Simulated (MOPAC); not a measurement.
Single-point calculation of CH5GeNS (charge +1)

The run: single-point calculation of CH5GeNS, charge +1, multiplicity 2. Method and program: AM1, unrestricted (MOPAC 23.2.5).

The geometry was optimised with AM1.

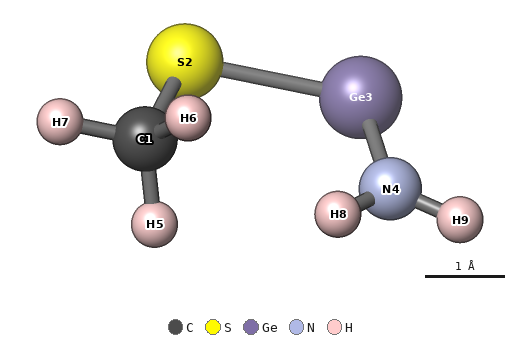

The structure (ball-and-stick view, seen at a tilt; atoms are numbered from 1 in the order of the input). Sticks mark near contacts.

**Input (input.mop)**
```
DISP CHARGE=1 UHF 1SCF AM1 AUX(PRECISION=9) THREADS=1
CH5GeNS

C -0.228309 1 0.993572 1 -0.985821 1
S 1.479039 1 0.571993 1 -0.941327 1
Ge 1.685557 1 -1.052928 1 0.681665 1
N 0.052035 1 -1.269653 1 1.281292 1
H -0.864600 1 0.126048 1 -1.267051 1
H -0.580044 1 1.411024 1 -0.017022 1
H -0.326221 1 1.779271 1 -1.771131 1
H -0.716654 1 -0.759912 1 0.935434 1
H -0.195855 1 -1.902249 1 1.988973 1
```

Launch command:
```bash
mopac input.mop
```

**Log**
```
MOPAC v23.2.5
AM1 CALCULATION RESULTS

 *  AM1        - The AM1 Hamiltonian to be used
 *  UHF        - UNRESTRICTED HARTREE-FOCK CALCULATION
 *
 *
 *
 *                 CHARGE ON SYSTEM = +1
 *
 *
 *
 *  1SCF       - DO 1 SCF AND THEN STOP
 *  THREADS=1  - MULTI-THREADING NOT USED
 *  AUX        - OUTPUT AUXILIARY INFORMATION
 *  DISP       - PRINT DISPERSION AND HYDROGEN BOND ENERGIES
DISP CHARGE=1 UHF 1SCF AM1 AUX(PRECISION=9) THREADS=1
 CH5GeNS

   ATOM   CHEMICAL          X               Y               Z
  NUMBER   SYMBOL      (ANGSTROMS)     (ANGSTROMS)     (ANGSTROMS)

     1       C         -0.22830900  *   0.99357200  *  -0.98582100  *
     2       S          1.47903900  *   0.57199300  *  -0.94132700  *
     3      Ge          1.68555700  *  -1.05292800  *   0.68166500  *
     4       N          0.05203500  *  -1.26965300  *   1.28129200  *
     5       H         -0.86460000  *   0.12604800  *  -1.26705100  *
     6       H         -0.58004400  *   1.41102400  *  -0.01702200  *
     7       H         -0.32622100  *   1.77927100  *  -1.77113100  *
     8       H         -0.71665400  *  -0.75991200  *   0.93543400  *
     9       H         -0.19585500  *  -1.90224900  *   1.98897300  *

          CARTESIAN COORDINATES

    NO.       ATOM           X           Y           Z

     1         C         -0.2283      0.9936     -0.9858
     2         S          1.4790      0.5720     -0.9413
     3        Ge          1.6856     -1.0529      0.6817
     4         N          0.0520     -1.2697      1.2813
     5         H         -0.8646      0.1260     -1.2671
     6         H         -0.5800      1.4110     -0.0170
     7         H         -0.3262      1.7793     -1.7711
     8         H         -0.7167     -0.7599      0.9354
     9         H         -0.1959     -1.9022      1.9890

           Empirical Formula: C H5 N S Ge  =     9 atoms

      MOLECULAR POINT GROUP   :   Cs

          UHF CALCULATION, NO. OF ALPHA ELECTRONS =   12
                           NO. OF BETA  ELECTRONS =   11

 -------------------------------------------------------------------------------
 DISP CHARGE=1 UHF 1SCF AM1 AUX(PRECISION=9) THREADS=1
 CH5GeNS

     1SCF WAS SPECIFIED, SO BFGS WAS NOT USED
     SCF FIELD WAS ACHIEVED

                              AM1 CALCULATION

          FINAL HEAT OF FORMATION =        191.89492 KCAL/MOL =     802.88834 KJ/MOL

          TOTAL ENERGY            =     -15512.66626 KCAL/MOL = ELECTRONIC ENERGY + CORE-CORE REPULSION
          ENERGY OF ATOMS         =      15704.56118 KCAL/MOL
                              SUM =        191.89492 KCAL/MOL
          DISPERSION ENERGY       =          0.00000 KCAL/MOL
                              SUM =        191.89492 KCAL/MOL = FINAL HEAT OF FORMATION

          TOTAL ENERGY            =       -672.69288 EV
          ELECTRONIC ENERGY       =      -1992.01286 EV
          CORE-CORE REPULSION     =       1319.31998 EV
          COSMO AREA              =        128.46 SQUARE ANGSTROMS
          COSMO VOLUME            =        123.19 CUBIC ANGSTROMS

          IONIZATION POTENTIAL    =         13.867811 EV
          ALPHA SOMO LUMO (EV)    =        -13.868 -7.284
          BETA  SOMO LUMO (EV)    =        -13.994 -7.111
          NO. OF ALPHA ELECTRONS  =         12
          NO. OF BETA  ELECTRONS  =         11
          MOLECULAR WEIGHT        =        135.7072         POINT GROUP:  Cs

          MOLECULAR DIMENSIONS (Angstroms)

            Atom       Atom       Distance
            H     9    H     7     5.26393
           Ge     3    H     6     2.54968
            H     5   Ge     3     1.69571

          SCF CALCULATIONS        =          1

          WALL-CLOCK TIME         =      0.016 SECONDS
          COMPUTATION TIME        =      0.015 SECONDS

   ATOM   CHEMICAL          X               Y               Z
  NUMBER   SYMBOL      (ANGSTROMS)     (ANGSTROMS)     (ANGSTROMS)

     1       C         -0.22830900  *   0.99357200  *  -0.98582100  *
     2       S          1.47903900  *   0.57199300  *  -0.94132700  *
     3      Ge          1.68555700  *  -1.05292800  *   0.68166500  *
     4       N          0.05203500  *  -1.26965300  *   1.28129200  *
     5       H         -0.86460000  *   0.12604800  *  -1.26705100  *
     6       H         -0.58004400  *   1.41102400  *  -0.01702200  *
     7       H         -0.32622100  *   1.77927100  *  -1.77113100  *
     8       H         -0.71665400  *  -0.75991200  *   0.93543400  *
     9       H         -0.19585500  *  -1.90224900  *   1.98897300  *

                             CARTESIAN COORDINATES

   1    C       -0.228309000     0.993572000    -0.985821000
   2    S        1.479039000     0.571993000    -0.941327000
   3   Ge        1.685557000    -1.052928000     0.681665000
   4    N        0.052035000    -1.269653000     1.281292000
   5    H       -0.864600000     0.126048000    -1.267051000
   6    H       -0.580044000     1.411024000    -0.017022000
   7    H       -0.326221000     1.779271000    -1.771131000
   8    H       -0.716654000    -0.759912000     0.935434000
   9    H       -0.195855000    -1.902249000     1.988973000

           Empirical Formula: C H5 N S Ge  =     9 atoms

      MOLECULAR POINT GROUP   :   Cs

          ALPHA EIGENVALUES
 -38.45895 -34.23253 -22.78596 -22.19620 -21.03152 -19.64297 -18.97596 -17.87570
 -16.57928 -16.15928 -15.28999 -13.86781  -7.28448  -6.73195  -4.68989  -3.42326
  -0.36527  -0.34661  -0.30470   0.46383   0.57465

           BETA EIGENVALUES
 -38.60974 -34.21928 -22.76610 -22.11346 -21.07816 -19.49729 -18.98302 -17.70856
 -16.94518 -15.58594 -13.99410  -7.11067  -6.82795  -6.43018  -4.45059  -3.35082
  -0.37694  -0.34353  -0.30299   0.46649   0.54604

              NET ATOMIC CHARGES AND DIPOLE CONTRIBUTIONS

  ATOM NO.   TYPE          CHARGE      No. of ELECS.   s-Pop       p-Pop
    1          C          -0.330284        4.3303     1.23935     3.09093
    2          S          -0.073978        6.0740     1.91020     4.16377
    3         Ge           1.127723        2.8723     1.04821     1.82407
    4          N          -0.609835        5.6098     1.52149     4.08835
    5          H           0.116484        0.8835     0.88352
    6          H           0.116428        0.8836     0.88357
    7          H           0.181766        0.8182     0.81823
    8          H           0.233189        0.7668     0.76681
    9          H           0.238506        0.7615     0.76149
 DIPOLE           X         Y         Z       TOTAL
 POINT-CHG.     0.852    -2.141     2.005     3.055
 HYBRID        -2.455    -0.291     0.864     2.619
 SUM           -1.603    -2.432     2.868     4.088

          ATOMIC ORBITAL ELECTRON POPULATIONS

     Atom    s        px        py        pz
    1  C   1.23935   0.91709   1.08026   1.09358
    2  S   1.91020   1.14691   1.51267   1.50419
    3 Ge   1.04821   0.60809   0.61318   0.60280
    4  N   1.52149   1.24010   1.42684   1.42141
    5  H   0.88352
    6  H   0.88357
    7  H   0.81823
    8  H   0.76681
    9  H   0.76149

                    (SZ)    =    0.500000
                    (S**2)  =    0.775838

          ATOMIC ORBITAL SPIN POPULATIONS

    Atom   Total    s     px     py     pz
         Atomic
    1  C  0.0197  0.001  0.016  0.002  0.000
    2  S -0.0547  0.015 -0.014 -0.025 -0.030
    3 Ge  1.1479  0.562  0.258  0.193  0.136
    4  N -0.1183 -0.003 -0.022 -0.047 -0.047
    5  H -0.0022 -0.002
    6  H -0.0022 -0.002
    7  H -0.0036 -0.004
    8  H  0.0067  0.007
    9  H  0.0067  0.007

 *                    *
 * JOB ENDED NORMALLY *
 *                    *

 TOTAL JOB TIME:             0.02 SECONDS

 == MOPAC DONE ==
```

**Results in brief**

| quantity | value |
| --- | --- |
| outcome | converged |
| total energy | −24.721007 hartree |
| dispersion energy | 0.000000 hartree |
| heat of formation | 191.89 kcal/mol |
| basis functions | 21 |
| ⟨S²⟩ | 0.776 |
| hardware | 1 thread of Arm Neoverse N1, 98 GiB of memory available, shared host |
| peak memory | 0.073 GiB |

MOPAC's energies along a path are heats of formation.
